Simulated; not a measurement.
# The 1T-PtTe2 monolayer under a gate

How does the 1T-PtTe2 monolayer take up charge from its gate?

Main program and level: unnamed code; plane-wave DFT, PBE-D3(BJ), built-in PAW.

## Step 1: Set-up

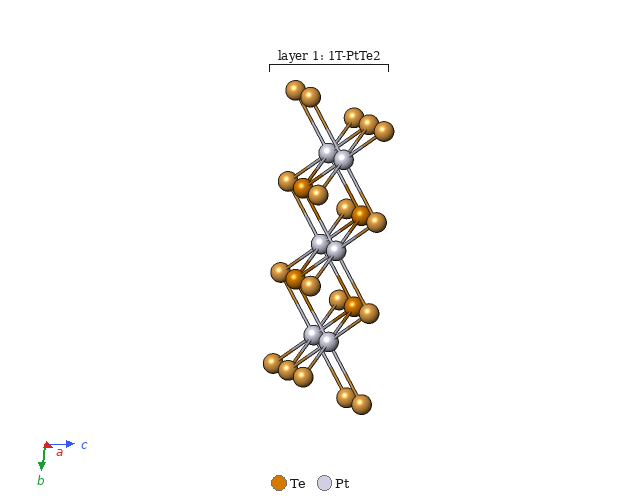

Start, viewed from the side, with the c axis across the page; tellurium orange, platinum light grey. 1×2×1 cells are drawn. Some periodic images of atoms are drawn too.

The cell holds 3 atoms: 2 Te and 1 Pt. Its edges and angles: a = 4.020 Å, b = 4.020 Å, c = 35.848 Å, α = 90.0°, β = 90.0°, γ = 120.0°. Vacuum lies along c.

Structure file:

```cif
data_structure
_symmetry_space_group_name_H-M 'P 1'
_symmetry_Int_Tables_number 1
_cell_length_a 4.0200
_cell_length_b 4.0200
_cell_length_c 35.8483
_cell_angle_alpha 90.000
_cell_angle_beta 90.000
_cell_angle_gamma 120.000
_cell_volume 501.71
loop_
_atom_site_label
_atom_site_type_symbol
_atom_site_fract_x
_atom_site_fract_y
_atom_site_fract_z
_atom_site_occupancy
Te1 Te 0.66667 0.33333 0.46585 1
Pt2 Pt 0.00000 0.00000 0.50000 1
Te3 Te 0.33333 0.66667 0.53415 1
```

## Step 2: Relaxation

The starting cell is a guess, so the in-plane lattice and the atoms are relaxed first, with the slab cut off from its images along the normal.

input.yaml reads:

```yaml
crystal:
  lattice:
    - [4.02, 0.0, 0.0]
    - [-2.01, 3.4814221232, 0.0]
    - [0.0, 0.0, 35.8483267746]
  atoms:
    - { symbol: Te, position: [0.6666666667, 0.3333333333, 0.4658515893] }
    - { symbol: Pt, position: [0.0, 0.0, 0.5] }
    - { symbol: Te, position: [0.3333333333, 0.6666666667, 0.5341484107] }
  periodic: [true, true, false]
kpoints:
  mp_grid: { grid: [12, 12, 1] }
hamiltonian:
  xc: pbe
  dispersion: d3bj
scf:
  occupations: { method: fermi_dirac, width: 0.05 }
  convergence: { dr2_threshold: 1.0e-09 }
relax:
  f_tol: 0.004
  max_steps: 90
  cell: {}
output:
  write_potential: true
  write_density: true
  volumetric_format: npy
```

Launch:

```bash
> dft run input.yaml --threads 4 --pin off --max-ram 16384MiB --backend cpu --events-out ev --progress --plain --runs-dir out
```

Numbers of over 12 decimals in the logs are rounded to 6 here.

What it wrote:

```text
Warning: relax.cell: scf.convergence.dr2_threshold = 1e-9 eV is looser than the 1.93597299264e-10 eV advised for a relaxation that steers and ends on the stress (1e-10 eV for each atom of the cell: 3, times the square of relax.cell.stress_2d_tol = 0.05 N/m over 12.4 Å (the atoms' height at the walk's start and 5 Å past either face), 4.017e-2 GPa, over a crystal's default 0.05). What an SCF threshold leaves in a stress goes as its square root, and in the free energy as the threshold itself, and one threshold admits the most on a small cell: [figures from the program's tests cut] Set scf.convergence.dr2_threshold to 1.93597299264e-10 eV or tighter. [rest of the remark cut]
Engine: dft, x86_64-unknown-linux-gnu
Pseudopotentials: kind: paw
Pseudopotential: Te, paw, valence charge 16, recommended cutoff 420 eV (normal), Te.paw
Pseudopotential: Pt, paw, valence charge 18, recommended cutoff 420 eV (normal), Pt.paw
Functional definition: PBE
  parameter kappa = 0.804
  parameter beta = 0.066725
  exchange = pbe_x(kappa = kappa, mu = beta*pi^2/3)
  correlation = pbe_c(beta = beta)
Crystal: 3 atoms, lattice volume = 501.709 Å³
Basis set: ecut = 420 eV, 9863 PW (Γ), exchange–correlation on 54×54×480 points (8 copies of the dense FFT grid, shifted against one another)
Bands: 30, of which v1, the nominal top of the filled ones, is band 25 counted from 1 (24 counted from 0)
Symmetry: 12 space group operations
Space group: P-3m1 (ITA 164), of the structure as read, at distance tolerance 7.9e-5 Å
k-points: 19 of 144
Non-local potential: Te, projectors of the file, l = 0: 2, l = 1: 2, l = 2: 2, l = 3: 2
Non-local potential: Pt, projectors of the file, l = 0: 3, l = 1: 2, l = 2: 2, l = 3: 1
PAW form: soft (Blöchl's): semilocal exchange-correlation on the pseudo side does not see the compensation charge
PAW one-centre angular grid: Te, 590 points (default); XC on 64 Gauss nodes
PAW one-centre angular grid: Pt, 590 points (default); XC on 64 Gauss nodes
Initial density: superposition of atomic densities (neutral atoms: chi_scale 0, normalization atom), corrected by the library's trained network
Initial wavefunctions: pseudopotential atomic-orbital guess
Functional: x = pbe(κ = 0.804, μ = 0.219515), c = pbe(β = 0.066725)
SCF iter   1: F=—  HF=-26484.738646 eV  |F-HF|=—  |Δ(HF+E_count)|=         —  Δρ=1.19e-3  dr2=8.89e-3  ethr=1.77e-3  ⟨swp⟩=16.4  Hψ=4285  notcnv=0
preconditioner: auto → Resta (q_TF=auto, 1.858 Å⁻¹)  ε∞=1.8  [insulator: Δε(μ)=0.679 eV  Ē_g=8.804 eV  σ=0.050 eV  W_gap=1.00  n_scr=50 (ndim 8)  ℏωp=7.8 eV  f_vac=0.814  D(μ)=0.01/eV (n_scr^D=0)  ε∞_Penn≈1.8  vacuum switching on, ρ_ref=5.6e-3 e/Å³]
SCF iter   2: F=—  HF=-26484.732855 eV  |F-HF|=—  |Δ(HF+E_count)|=   5.79e-3  Δρ=5.15e-4  dr2=2.09e-3  ethr=1.78e-5  ⟨swp⟩=4.2  Hψ=1766  notcnv=0  defer=2
SCF iter   3: F=—  HF=-26484.733041 eV  |F-HF|=—  |Δ(HF+E_count)|=   1.86e-4  Δρ=3.62e-4  dr2=7.10e-4  ethr=4.18e-6  ⟨swp⟩=3.2  Hψ=1104  notcnv=0  defer=2
SCF iter   4: F=—  HF=-26484.733146 eV  |F-HF|=—  |Δ(HF+E_count)|=   1.05e-4  Δρ=1.53e-4  dr2=8.14e-5  ethr=1.42e-6  ⟨swp⟩=2.9  Hψ=911  notcnv=0  defer=2
SCF iter   5: F=—  HF=-26484.733214 eV  |F-HF|=—  |Δ(HF+E_count)|=   6.78e-5  Δρ=4.86e-5  dr2=9.73e-6  ethr=1.63e-7  ⟨swp⟩=3.4  Hψ=1102  notcnv=0  defer=2
SCF iter   6: F=—  HF=-26484.733224 eV  |F-HF|=—  |Δ(HF+E_count)|=   9.65e-6  Δρ=8.75e-6  dr2=2.68e-7  ethr=1.95e-8  ⟨swp⟩=3.1  Hψ=1098  notcnv=0  defer=2
SCF iter   7: F=—  HF=-26484.733286 eV  |F-HF|=—  |Δ(HF+E_count)|=   6.21e-5  Δρ=2.06e-6  dr2=2.26e-8  ethr=5.36e-10  ⟨swp⟩=3.8  Hψ=1416  notcnv=0  defer=2
SCF iter   8: F=-26484.733286 eV  HF=-26484.733286 eV  |F-HF|=1.05e-9  |Δ(HF+E_count)|=   9.50e-9  Δρ=3.93e-7  dr2=5.09e-10  ethr=2.00e-12  ⟨swp⟩=12.1  Hψ=5170  notcnv=0
SCF 1 converged in 8 iterations: F = -26484.733286 eV  dr2 = 5.09e-10
  greatest PAW one-centre occupation: 1.000 electrons in one spin orbital (limit 2), on the Pt atom at site 1 (counted from 0), in its partial waves of l = 0
relax step   1: F+E_penalty+E_count = -26484.73328590 eV  Δ(F+E_penalty+E_count) = +0.000e0 eV  max|allowed force component| = 1.957e0 eV/Å  Δτ_max = 0.0000 Å  P = +4.099 N/m  Ω = 501.709 Å³  fix = [c, alpha, beta]  reactions: c +0.000 N/m  (8 SCF iters, accepted)
Crystal: 3 atoms, lattice volume = 505.324 Å³
Basis set: ecut = 420 eV, 9947 PW (Γ), exchange–correlation on 54×54×480 points (8 copies of the dense FFT grid, shifted against one another)
Initial density: handed on by an earlier stage of this run
Initial wavefunctions: those handed on with the density
iter 1 solved again at ethr=1.29e-4 eV; its pass at ethr=3.10e-3 eV (dr2=6.46e-2 eV) is discarded
SCF iter   1: F=—  HF=-26485.014641 eV  |F-HF|=—  |Δ(HF+E_count)|=         —  Δρ=4.27e-3  dr2=6.68e-2  ethr=1.29e-4  ⟨swp⟩=2.3  Hψ=4298  notcnv=0
preconditioner: auto → Resta (q_TF=auto, 1.855 Å⁻¹)  ε∞=1.9  [insulator: Δε(μ)=0.721 eV  Ē_g=8.158 eV  σ=0.050 eV  W_gap=1.00  n_scr=50 (ndim 8)  ℏωp=7.7 eV  f_vac=0.803  D(μ)=0.00/eV (n_scr^D=0)  ε∞_Penn≈1.9  vacuum switching on, ρ_ref=4.8e-3 e/Å³]
SCF iter   2: F=—  HF=-26485.006110 eV  |F-HF|=—  |Δ(HF+E_count)|=   8.53e-3  Δρ=2.47e-3  dr2=2.19e-2  ethr=1.29e-4  ⟨swp⟩=4.5  Hψ=1354  notcnv=0
SCF iter   3: F=—  HF=-26485.007317 eV  |F-HF|=—  |Δ(HF+E_count)|=   1.21e-3  Δρ=1.55e-3  dr2=1.79e-2  ethr=4.39e-5  ⟨swp⟩=2.6  Hψ=840  notcnv=0
SCF iter   4: F=—  HF=-26485.005126 eV  |F-HF|=—  |Δ(HF+E_count)|=   2.19e-3  Δρ=4.31e-4  dr2=7.59e-4  ethr=3.59e-5  ⟨swp⟩=2.9  Hψ=1002  notcnv=0
SCF iter   5: F=—  HF=-26485.005135 eV  |F-HF|=—  |Δ(HF+E_count)|=   9.20e-6  Δρ=9.17e-5  dr2=3.20e-5  ethr=1.52e-6  ⟨swp⟩=3.0  Hψ=955  notcnv=0
SCF iter   6: F=—  HF=-26485.005173 eV  |F-HF|=—  |Δ(HF+E_count)|=   3.77e-5  Δρ=2.18e-5  dr2=2.88e-6  ethr=6.40e-8  ⟨swp⟩=3.3  Hψ=1145  notcnv=0
SCF iter   7: F=—  HF=-26485.005237 eV  |F-HF|=—  |Δ(HF+E_count)|=   6.43e-5  Δρ=4.49e-6  dr2=1.11e-7  ethr=5.76e-9  ⟨swp⟩=2.9  Hψ=952  notcnv=0
SCF iter   8: F=—  HF=-26485.005237 eV  |F-HF|=—  |Δ(HF+E_count)|=   5.91e-8  Δρ=1.00e-6  dr2=7.17e-9  ethr=2.23e-10  ⟨swp⟩=3.4  Hψ=1255  notcnv=0
SCF iter   9: F=-26485.005237 eV  HF=-26485.005237 eV  |F-HF|=1.19e-9  |Δ(HF+E_count)|=   4.74e-9  Δρ=1.09e-7  dr2=6.17e-11  ethr=2.00e-12  ⟨swp⟩=12.3  Hψ=4342  notcnv=0
SCF 2 converged in 9 iterations: F = -26485.005237 eV  dr2 = 6.17e-11
relax step   2: F+E_penalty+E_count = -26485.00523708 eV  Δ(F+E_penalty+E_count) = -2.720e-1 eV  max|allowed force component| = 4.614e-1 eV/Å  Δτ_max = 0.1979 Å  P = -2.300 N/m  Ω = 505.324 Å³  energy of the carried Pulay correction = -1.446e-4 eV  fix = [c, alpha, beta]  reactions: c -0.000 N/m  (9 SCF iters, accepted)
Crystal: 3 atoms, lattice volume = 502.929 Å³
Basis set: ecut = 420 eV, 9899 PW (Γ), exchange–correlation on 54×54×480 points (8 copies of the dense FFT grid, shifted against one another)
iter 1 solved again at ethr=9.85e-6 eV; its pass at ethr=3.10e-3 eV (dr2=4.93e-3 eV) is discarded
SCF iter   1: F=—  HF=-26485.031253 eV  |F-HF|=—  |Δ(HF+E_count)|=         —  Δρ=1.06e-3  dr2=4.28e-3  ethr=9.85e-6  ⟨swp⟩=3.7  Hψ=3754  notcnv=0
preconditioner: auto → Resta (q_TF=auto, 1.857 Å⁻¹)  ε∞=1.9  [insulator: Δε(μ)=0.840 eV  Ē_g=8.274 eV  σ=0.050 eV  W_gap=1.00  n_scr=50 (ndim 8)  ℏωp=7.8 eV  f_vac=0.807  D(μ)=0.00/eV (n_scr^D=0)  ε∞_Penn≈1.9  vacuum switching on, ρ_ref=5.0e-3 e/Å³]
SCF iter   2: F=—  HF=-26485.030682 eV  |F-HF|=—  |Δ(HF+E_count)|=   5.71e-4  Δρ=6.32e-4  dr2=1.59e-3  ethr=8.56e-6  ⟨swp⟩=3.6  Hψ=1122  notcnv=0
SCF iter   3: F=—  HF=-26485.030726 eV  |F-HF|=—  |Δ(HF+E_count)|=   4.39e-5  Δρ=4.20e-4  dr2=1.35e-3  ethr=3.18e-6  ⟨swp⟩=2.9  Hψ=958  notcnv=0
SCF iter   4: F=—  HF=-26485.030539 eV  |F-HF|=—  |Δ(HF+E_count)|=   1.87e-4  Δρ=9.24e-5  dr2=3.55e-5  ethr=2.70e-6  ⟨swp⟩=2.6  Hψ=839  notcnv=0
SCF iter   5: F=—  HF=-26485.030535 eV  |F-HF|=—  |Δ(HF+E_count)|=   3.56e-6  Δρ=2.45e-5  dr2=2.73e-6  ethr=7.10e-8  ⟨swp⟩=3.5  Hψ=1027  notcnv=0
SCF iter   6: F=—  HF=-26485.030595 eV  |F-HF|=—  |Δ(HF+E_count)|=   5.94e-5  Δρ=6.19e-6  dr2=2.89e-7  ethr=5.45e-9  ⟨swp⟩=3.6  Hψ=1277  notcnv=0
SCF iter   7: F=—  HF=-26485.030595 eV  |F-HF|=—  |Δ(HF+E_count)|=   5.89e-8  Δρ=1.05e-6  dr2=4.93e-9  ethr=5.79e-10  ⟨swp⟩=2.7  Hψ=871  notcnv=0
SCF iter   8: F=—  HF=-26485.030595 eV  |F-HF|=—  |Δ(HF+E_count)|=   1.11e-8  Δρ=3.56e-7  dr2=1.00e-9  ethr=2.00e-12  ⟨swp⟩=12.7  Hψ=4503  notcnv=0
SCF iter   9: F=-26485.030595 eV  HF=-26485.030595 eV  |F-HF|=1.46e-11  |Δ(HF+E_count)|=   1.18e-9  Δρ=4.56e-8  dr2=1.29e-11  ethr=2.00e-12  ⟨swp⟩=9.5  Hψ=3329  notcnv=0
SCF 3 converged in 9 iterations: F = -26485.030595 eV  dr2 = 1.29e-11
relax step   3: F+E_penalty+E_count = -26485.03059487 eV  Δ(F+E_penalty+E_count) = -2.536e-2 eV  max|allowed force component| = 9.457e-2 eV/Å  Δτ_max = 0.0494 Å  P = -0.834 N/m  Ω = 502.929 Å³  energy of the carried Pulay correction = -4.893e-5 eV  fix = [c, alpha, beta]  reactions: c -0.000 N/m  (9 SCF iters, accepted)
[...]
relax step   4: F+E_penalty+E_count = -26485.04150013 eV  Δ(F+E_penalty+E_count) = -1.091e-2 eV  max|allowed force component| = 1.865e-2 eV/Å  Δτ_max = 0.0226 Å  P = -0.400 N/m  Ω = 495.456 Å³  energy of the carried Pulay correction = +2.525e-4 eV  fix = [c, alpha, beta]  reactions: c -0.000 N/m  (8 SCF iters, accepted)
[...]
relax step   5: F+E_penalty+E_count = -26485.04377892 eV  Δ(F+E_penalty+E_count) = -2.279e-3 eV  max|allowed force component| = 3.001e-3 eV/Å  Δτ_max = 0.0128 Å  P = +0.017 N/m  Ω = 490.131 Å³  energy of the carried Pulay correction = +4.701e-4 eV  fix = [c, alpha, beta]  reactions: c +0.000 N/m  (8 SCF iters, accepted)
Initial wavefunctions: pseudopotential atomic-orbital guess (no wavefunctions were taken with the density)
iter 1 solved again at ethr=1.77e-6 eV; its pass at ethr=3.10e-3 eV (dr2=8.83e-4 eV) is discarded
SCF iter   1: F=—  HF=-26485.043243 eV  |F-HF|=—  |Δ(HF+E_count)|=         —  Δρ=1.66e-5  dr2=2.26e-7  ethr=1.77e-6  ⟨swp⟩=6.2  Hψ=6268  notcnv=0
eigensolver tolerance schedule: the retry pair's looser diagonalisation over-reported the residual by 3897.99 of it (diagonalisation noise at an unbounded share of the residual, at the tolerance the schedule requests for it); recorded, not acted on — ethr = c·dr2/N_el stays at c = 1.0e-1
preconditioner: auto → Resta (q_TF=auto, 1.865 Å⁻¹)  ε∞=1.9  [insulator: Δε(μ)=0.664 eV  Ē_g=8.319 eV  σ=0.050 eV  W_gap=1.00  n_scr=50 (ndim 8)  ℏωp=7.9 eV  f_vac=0.804  D(μ)=0.00/eV (n_scr^D=0)  ε∞_Penn≈1.9  vacuum switching on, ρ_ref=5.0e-3 e/Å³]
SCF iter   2: F=—  HF=-26485.043322 eV  |F-HF|=—  |Δ(HF+E_count)|=   7.93e-5  Δρ=8.50e-6  dr2=1.35e-7  ethr=4.53e-10  ⟨swp⟩=4.8  Hψ=1815  notcnv=0
SCF iter   3: F=—  HF=-26485.043322 eV  |F-HF|=—  |Δ(HF+E_count)|=   5.80e-8  Δρ=5.45e-6  dr2=1.92e-7  ethr=2.70e-10  ⟨swp⟩=2.7  Hψ=1127  notcnv=0
SCF iter   4: F=—  HF=-26485.043322 eV  |F-HF|=—  |Δ(HF+E_count)|=   1.93e-8  Δρ=1.16e-6  dr2=2.32e-9  ethr=2.70e-10  ⟨swp⟩=2.6  Hψ=831  notcnv=0
SCF iter   5: F=-26485.043322 eV  HF=-26485.043322 eV  |F-HF|=1.53e-10  |Δ(HF+E_count)|=   1.11e-9  Δρ=2.00e-7  dr2=2.09e-10  ethr=2.00e-12  ⟨swp⟩=19.2  Hψ=5122  notcnv=0
SCF 6 converged in 5 iterations: F = -26485.043322 eV  dr2 = 2.09e-10
relax step   6: F+E_penalty+E_count = -26485.04332197 eV  Δ(F+E_penalty+E_count) = +4.570e-4 eV  max|allowed force component| = 3.049e-3 eV/Å  Δτ_max = 0.0000 Å  P = +0.017 N/m  Ω = 490.131 Å³  fix = [c, alpha, beta]  reactions: c +0.000 N/m  stress off target by 1.70e-2 N/m on what of the cell is left free  SCF on the basis re-selected at this cell (its energy is not comparable with the rows above)  (5 SCF iters)
basis re-selected at this cell: Δ(F+E_penalty+E_count) = +4.570e-4 eV, ΔP = -0.000 N/m vs the last step (what re-selecting the basis moved, of the pressure what is left beyond the Pulay correction that the steps carried, after the strain that the cell walked since its last selection, with what the two solves' SCF thresholds leave and, on support functions, any second-order correction that the steps lacked; it is no m [...]
SCF converged after 5 iterations
Free energy (F): -26485.043322 eV
Harris-Foulkes:  -26485.043322 eV  (|F-HF|=1.53e-10)
Internal energy: -26485.043235 eV  (E = F + TS)
E sigma→0 (E₀):  -26485.043279 eV
Entropy (-TS):   -0.000087 eV (-0.029 meV/atom)
Fermi energy:    -4.355872 eV
--- Per-component energies (eV) ---
  E_band       = -1594.111327
  E_kinetic    = 999.512064
  E_local      = -129292.603538  (includes V_loc(G=0)·N_el)
  E_nonlocal   = -421.731904
  E_hartree    = 64340.857251
  E_xc         = -510.630412
  E_vxc        = -511.419076  (∫ρ·V_xc dr)
  E_paw        = -18779.246841  (= ΣΔE_a)
  E_vpaw       = -1049.585148  (= ΣTr[D̂ρ^β])
  E_aug_tail   = -0.000156  (compensation charges beyond the density's cutoff)
  E_ewald      = 57179.836897
  E_disp       = -1.036596  (pairwise vdW)
  E_smearing   = -0.000087  (= −TS)
  E_closure    = -0.000000  (closes the sum)
  Σ components = -26485.043322   (vs F -26485.043322, Δ=0.00e0)
--- Forces (eV/Å), atoms counted from 1 ---
  atom   1  Te     0.00000000     0.00000000    -0.00304930
  atom   2  Pt     0.00000000     0.00000000     0.00000000
  atom   3  Te    -0.00000000    -0.00000000     0.00304930
  max |Σ_I F_I| component: 9.86e-31 eV/Å
--- 2D stress c σ (N/m, compression-positive) ---
        0.016959      -0.000000      -0.000000
       -0.000000       0.016959       0.000000
       -0.000000       0.000000       0.000000
  P = ½ c Tr σ = 0.0170 N/m
--- Band table (eV; the first three rows and the last of 19) ---
  k-point 0: bands = [... 21 lower, -6.7119, -5.4643, -4.6677, -4.6677, -2.3189, -2.3189, -0.9225, -0.6310, ... 1 higher]
  k-point 1: bands = [... 21 lower, -6.8418, -5.3464, -4.9376, -4.7300, -2.8685, -2.4392, -0.7213, -0.4291, ... 1 higher]
  k-point 2: bands = [... 21 lower, -7.1883, -5.4577, -5.0863, -4.9629, -3.7202, -2.6338, -0.3220, -0.1455, ... 1 higher]
  k-point 18: bands = [... 21 lower, -7.8485, -7.3054, -6.3943, -6.3943, -3.6767, -3.6767, -0.3636, 1.8187, ... 1 higher]
  the weakly bound empty levels are not read free of the cell's end (no_gap_told)
--- Relaxed structure (5 steps of the walk, 5 accepted, 1 SCFs on fresh bases) ---
  F+E_penalty+E_count = -26485.04332197 eV   max|allowed force component| = 3.049e-3 eV/Å   (the final SCF, on the basis selected at the relaxed cell)
  cell:  # Å, volume = 490.1309 Å³
    - [3.973345, 0, 0]
    - [-1.986672, 3.441018, 0]
    - [0, 0, 35.8483267746]
  atoms:
    - { symbol: Te, position: [0.666667, 0.333333, 0.460722] }
    - { symbol: Pt, position: [0, 0, 0.5] }
    - { symbol: Te, position: [0.333333, 0.666667, 0.539278] }
```

Run time: 15 s. Hardware: 4 threads of Intel Xeon Platinum 8559C (Emerald Rapids), shared host; peak memory 1 GiB.

Relaxation path:

```csv
step,energy less that of the first step (eV),largest force component (eV/Å),volume (Å³)
1,0.0000,1.9573,501.71
2,-0.2720,0.4614,505.32
3,-0.2973,0.0946,502.93
4,-0.3082,0.0187,495.46
5,-0.3105,0.0030,490.13
6*,-0.3100,0.0030,490.13
```

Relaxation steps marked * repeat the geometry before them on a plane-wave basis chosen anew for their cell, so energy and pressure can jump there.

Forces are held to the 12 operations that the run works with; a distortion that breaks them can't arise in this run.

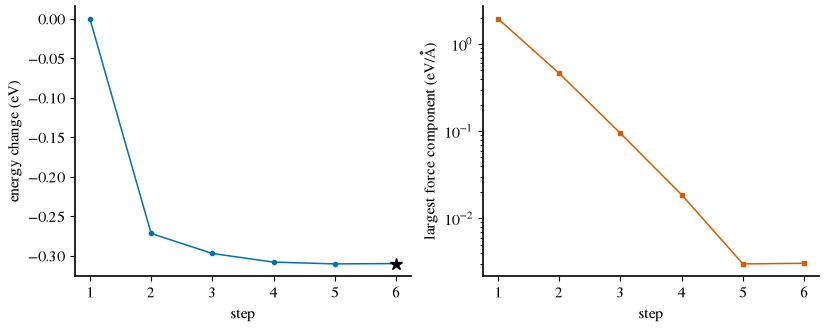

Energy and largest force along the relaxation. Stars mark steps on a basis chosen anew.

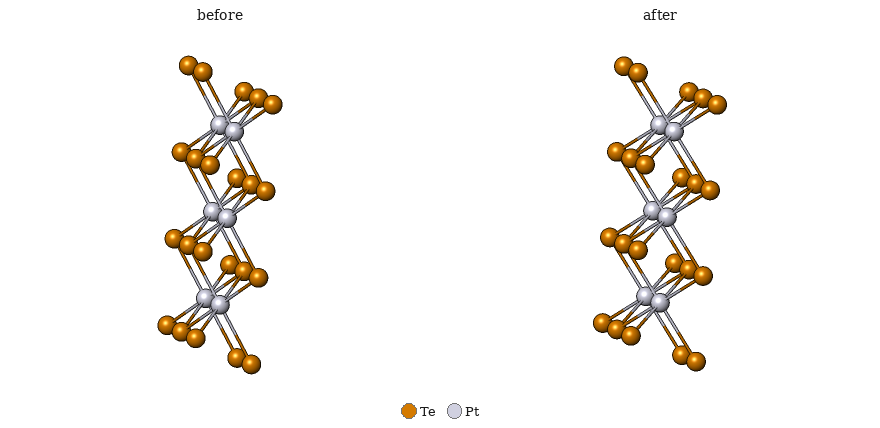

The structure before and after the relaxation, drawn at the same scale.

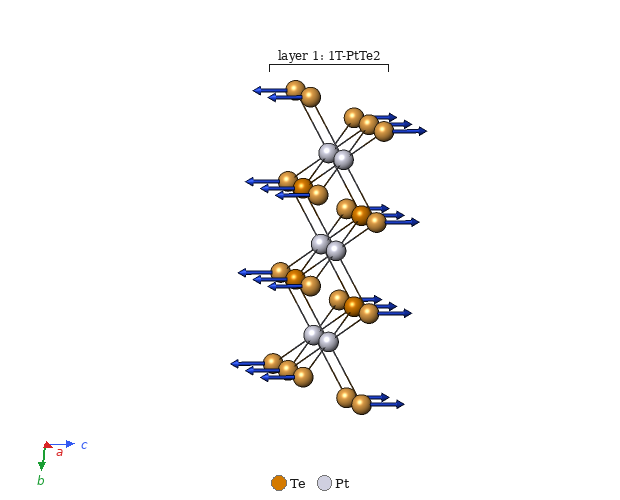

Displacements in the relaxation, exaggerated, measured against the changing cell; the longest in the cell stands for 0.18 Å. 1×2×1 cells are drawn. Some periodic images of atoms are drawn too.

| cell as run | before | after | change |
| --- | --- | --- | --- |
| a (Å) | 4.020 | 3.973 | -1.2 % |
| b (Å) | 4.020 | 3.973 | -1.2 % |

The atoms that moved most (Å, along periodic axes as changes of fractional coordinates times the final cell, across vacuum about the mean position):

```
atom     dx     dy      dz  length
 Te1  0.000  0.000  -0.184   0.184
 Te3  0.000  0.000   0.184   0.184
```

Final coordinates:

```xyz
3
Lattice="3.9733 0.0000 0.0000 -1.9867 3.4410 0.0000 0.0000 0.0000 35.8483" Properties=species:S:1:pos:R:3
Te    1.9867    1.1470   16.5161
Pt    0.0000    0.0000   17.9242
Te    0.0000    2.2940   19.3322
```

The lattice constant a goes from 4.020 to 3.973 Å.

[end of part 1 of 3]

[Logs are printed without paths, hosts, clocks, repeated set-up lines and the standing remarks that a program may print on its own settings, such as how far it seeks lower states.]

[Hosts, paths, dates, database ids (printed as entryN), source tags and the programs' standing remarks are cut or masked in the printed files.]

[Maps of the electrostatic potential energy from the program leave out the sawtooth potential of an applied field or a dipole correction, so their vacuum need not be flat; planar profiles and work functions include it.]
